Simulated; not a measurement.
# Single-point calculation, with input and output: Rb$_{3}$SF

The run: single-point calculation of Rb$_{3}$SF (Pm-3m, 5 atoms in the cell). Method and program: DFT PBE, scalar-relativistic, plane waves, PAW, no spin polarisation.

Figures and captions count atoms from 1; the log counts them from 0 in places.

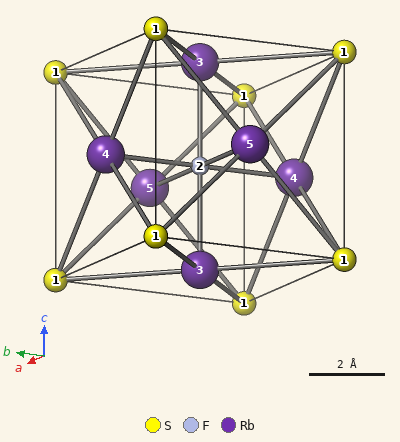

Figure 1. The input geometry (ball-and-stick view of the cell of the calculation, seen at an oblique angle; atoms are numbered from 1 in the order of the input). An atom can appear more than once, as a periodic image.

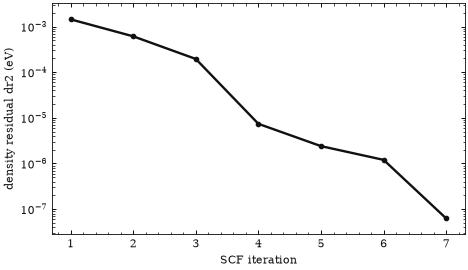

Figure 2. Convergence of the self-consistent field: density residual dr2 against the SCF iteration. The residual falls at every step.

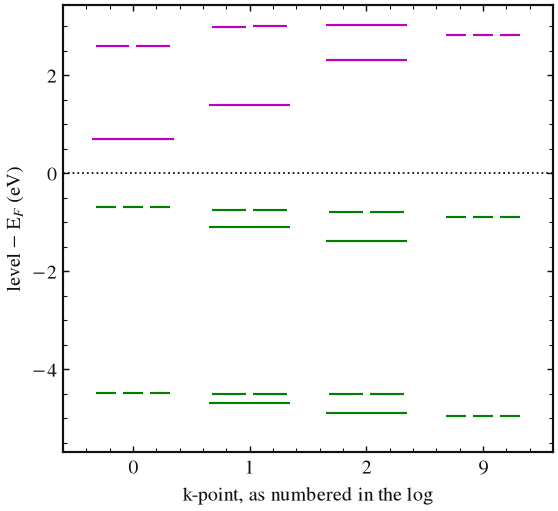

Figure 3. Kohn–Sham levels near the Fermi level (dotted) at the few k-points that the log prints; levels within 0.02 eV of each other stand side by side. Among these points the highest filled and lowest empty levels are 1.39 eV apart, which is the gap on the mesh.

These pictures come from the run below.

## Input
```yaml
crystal:
  lattice:
    - [5.7, 0.0, 0.0]
    - [0.0, 5.7, 0.0]
    - [0.0, 0.0, 5.7]
  atoms:
    - { symbol: S, position: [0.0, 0.0, 0.0] }
    - { symbol: F, position: [0.5, 0.5, 0.5] }
    - { symbol: Rb, position: [0.5, 0.5, 0.0] }
    - { symbol: Rb, position: [0.5, 0.0, 0.5] }
    - { symbol: Rb, position: [0.0, 0.5, 0.5] }
basis:
  ecutwfc: 420
kpoints:
  mp_grid: { grid: [4, 4, 4] }
hamiltonian:
  xc: pbe
scf:
  occupations: { method: gaussian, width: 0.05 }
output:
  forces: true
  stress: true
  eigenvalues: true
```

Launch command:
```bash
dft run input.yaml --threads 1 --pin off --max-ram 1228MiB --backend cpu --events-out ev --progress --plain --runs-dir out
```

## The program's output
```
Engine: dft, aarch64-unknown-linux-gnu
Pseudopotentials: kind: paw
Pseudopotential: S, paw, valence charge 6, recommended cutoff 420 eV (normal), S.paw
Pseudopotential: F, paw, valence charge 7, recommended cutoff 420 eV (normal), F.paw
Pseudopotential: Rb, paw, valence charge 9, recommended cutoff 420 eV (normal), Rb.paw
Functional definition: PBE
  parameter kappa = 0.804
  parameter beta = 0.06672455060314922
  exchange = pbe_x(kappa = kappa, mu = beta*pi^2/3)
  correlation = pbe_c(beta = beta)
Crystal: 5 atoms, lattice volume = 185.193 Å³
Basis set: ecut = 420 eV, 3695 PW (Γ), exchange–correlation on 80×80×80 points (8 copies of the dense FFT grid, shifted against one another)
Bands: 25, of which v1, the nominal top of the filled ones, is band 20 counted from 1 (19 counted from 0)
Symmetry: 48 space group operations
Space group: Pm-3m (ITA 221), of the structure as read, at distance tolerance 5.7e-5 Å
k-points: 10 of 64
Non-local potential: S, projectors of the file, l = 0: 2, l = 1: 2, l = 2: 2
Non-local potential: F, projectors of the file, l = 0: 2, l = 1: 2, l = 2: 1
Non-local potential: Rb, projectors of the file, l = 0: 3, l = 1: 2, l = 2: 2
PAW form: soft (Blöchl's): semilocal exchange-correlation on the pseudo side does not see the compensation charge
PAW one-centre angular grid: S, 110 points (default); XC on 64 Gauss nodes
PAW one-centre angular grid: F, 110 points (default); XC on 64 Gauss nodes
PAW one-centre angular grid: Rb, 110 points (default); XC on 64 Gauss nodes
Initial density: superposition of atomic densities (neutral atoms: chi_scale 0, normalization atom), corrected by the library's trained network
Initial wavefunctions: pseudopotential atomic-orbital guess
Functional: x = pbe(κ = 0.804, μ = 0.2195149727645171), c = pbe(β = 0.06672455060314922)
SCF iter   1: F=—  HF=-11517.417277 eV  |F-HF|=—  |Δ(HF+E_count)|=         —  Δρ=6.39e-4  dr2=1.44e-3  ethr=1.77e-3  ⟨swp⟩=7.6  Hψ=1291  notcnv=0
preconditioner: auto → Resta (q_TF=auto, 2.113 Å⁻¹)  ε∞=2.7  [insulator: Δε(μ)=1.402 eV  Ē_g=11.912 eV  σ=0.050 eV  W_gap=1.00  n_scr=26 (ndim 8)  ℏωp=15.4 eV  f_vac=0.029  D(μ)=0.00/eV (n_scr^D=0)  ε∞_Penn≈2.7]
SCF iter   2: F=—  HF=-11517.417373 eV  |F-HF|=—  |Δ(HF+E_count)|=   9.63e-5  Δρ=4.83e-4  dr2=6.11e-4  ethr=3.60e-6  ⟨swp⟩=2.8  Hψ=666  notcnv=0  defer=1
SCF iter   3: F=—  HF=-11517.417512 eV  |F-HF|=—  |Δ(HF+E_count)|=   1.39e-4  Δρ=1.89e-4  dr2=1.95e-4  ethr=1.53e-6  ⟨swp⟩=2.0  Hψ=410  notcnv=0
automatic band count: iteration 3 solves 24 bands in place of 25: the levels show a gap, and the empty bands left out lie too high to hold charge; the band table lists the bands solved (type scf.n_extra_bands for more)
SCF iter   4: F=—  HF=-11517.417576 eV  |F-HF|=—  |Δ(HF+E_count)|=   6.42e-5  Δρ=8.60e-5  dr2=7.39e-6  ethr=4.87e-7  ⟨swp⟩=2.6  Hψ=412  notcnv=0
SCF iter   5: F=—  HF=-11517.417971 eV  |F-HF|=—  |Δ(HF+E_count)|=   3.94e-4  Δρ=4.46e-5  dr2=2.40e-6  ethr=1.85e-8  ⟨swp⟩=2.0  Hψ=440  notcnv=0
SCF iter   6: F=—  HF=-11517.417972 eV  |F-HF|=—  |Δ(HF+E_count)|=   1.21e-6  Δρ=2.18e-5  dr2=1.20e-6  ethr=6.00e-9  ⟨swp⟩=2.0  Hψ=410  notcnv=0
SCF iter   7: F=-11517.417972 eV  HF=-11517.417972 eV  |F-HF|=8.20e-9  |Δ(HF+E_count)|=   5.13e-8  Δρ=5.17e-6  dr2=6.25e-8  ethr=2.50e-10  ⟨swp⟩=3.6  Hψ=1052  notcnv=0
SCF 1 converged in 7 iterations: F = -11517.417972 eV  dr2 = 6.25e-8
  greatest PAW one-centre occupation: 0.973 electrons in one spin orbital (limit 2), on the Rb atom at site 4 (counted from 0), in its partial waves of l = 0
SCF converged after 7 iterations
Free energy (F): -11517.417972 eV
Harris-Foulkes:  -11517.417972 eV  (|F-HF|=8.20e-9)
Internal energy: -11517.417972 eV  (E = F + TS)
E sigma→0 (E₀):  -11517.417972 eV
Fermi energy:    3.863650 eV
--- Per-component energies (eV) ---
  E_band       = -328.228615
  E_kinetic    = 887.484344
  E_local      = -2745.220582  (includes V_loc(G=0)·N_el)
  E_nonlocal   = 620.386712
  E_hartree    = 845.540452
  E_xc         = -568.992510
  E_vxc        = -600.686477  (∫ρ·V_xc dr)
  E_paw        = -8654.221847  (= ΣΔE_a)
  E_vpaw       = -181.270952  (= ΣTr[D̂ρ^β])
  E_aug_tail   = 0.002050  (compensation charges beyond the density's cutoff)
  E_ewald      = -1902.396590
  E_smearing   = -0.000000  (= −TS)
  E_closure    = 0.000000  (closes the sum)
  Σ components = -11517.417972   (vs F -11517.417972, Δ=0.00e0)
--- Forces (eV/Å), atoms counted from 1 ---
  atom   1  S     -0.00000000    -0.00000000    -0.00000000
  atom   2  F      0.00000000     0.00000000     0.00000000
  atom   3  Rb    -0.00000000     0.00000000    -0.00000000
  atom   4  Rb    -0.00000000     0.00000000     0.00000000
  atom   5  Rb    -0.00000000     0.00000000     0.00000000
  max |Σ_I F_I| component: 5.34e-29 eV/Å
--- Stress (GPa, compression-positive) ---
       -2.273565      -0.000000      -0.000000
       -0.000000      -2.273565      -0.000000
        0.000000       0.000000      -2.273565
  P = ⅓ Tr σ = -2.2736 GPa (-22.736 kbar)
--- Band table (eV; the first three rows and the last of 10) ---
  k-point 0: bands = ["-24.0294", "-23.9441", "-23.9441", "-19.2371", "-8.3721", "-8.3721", "-8.3721", "-8.0226", "-8.0226", "-8.0226", "-7.8786", "-7.8786", "-7.8786", "-6.4193", "-0.6290", "-0.6290", "-0.6290", "3.1667", "3.1667", "3.1667", "4.5586", "6.4485", "6.4485", "7.3377"]
  k-point 1: bands = ["-24.0181", "-23.9535", "-23.9440", "-19.2459", "-8.3339", "-8.3339", "-8.2824", "-8.0385", "-8.0385", "-8.0289", "-7.9262", "-7.9035", "-7.9035", "-6.3875", "-0.8348", "-0.6389", "-0.6389", "2.7606", "3.1147", "3.1147", "5.2552", "6.8499", "6.8573", "7.5271"]
  k-point 2: bands = ["-24.0011", "-23.9686", "-23.9439", "-19.2547", "-8.2835", "-8.2835", "-8.1635", "-8.0701", "-8.0701", "-8.0352", "-7.9998", "-7.9251", "-7.9251", "-6.3570", "-1.0329", "-0.6487", "-0.6487", "2.4879", "3.0655", "3.0655", "6.1681", "6.8836", "7.4999", "7.8184"]
  k-point 9: bands = ["-23.9681", "-23.9681", "-23.9681", "-19.2910", "-8.2822", "-8.2822", "-8.2822", "-8.2665", "-7.8704", "-7.8704", "-7.8704", "-7.8552", "-7.8552", "-6.3941", "-1.0965", "-1.0965", "-1.0965", "2.9689", "2.9689", "2.9689", "6.6759", "6.6759", "6.6759", "7.4341"]
```

## Key numbers

| quantity | value |
| --- | --- |
| outcome | converged |
| space group (tolerance 0.01 Å) | Pm-3m (221) |
| electrons treated | 40 |
| free energy | −11517.4180 eV |
| Fermi energy | 3.864 eV |
| gap on the k-point mesh | 1.39 eV |
| pressure | −2.27 GPa |
| largest force (length of the vector) | under 0.001 eV/Å |
| hardware | 1 thread of Arm Neoverse N1, 54 GiB of memory available, shared host |
| wall time | 6.2 s |
| peak memory | 0.37 GiB |
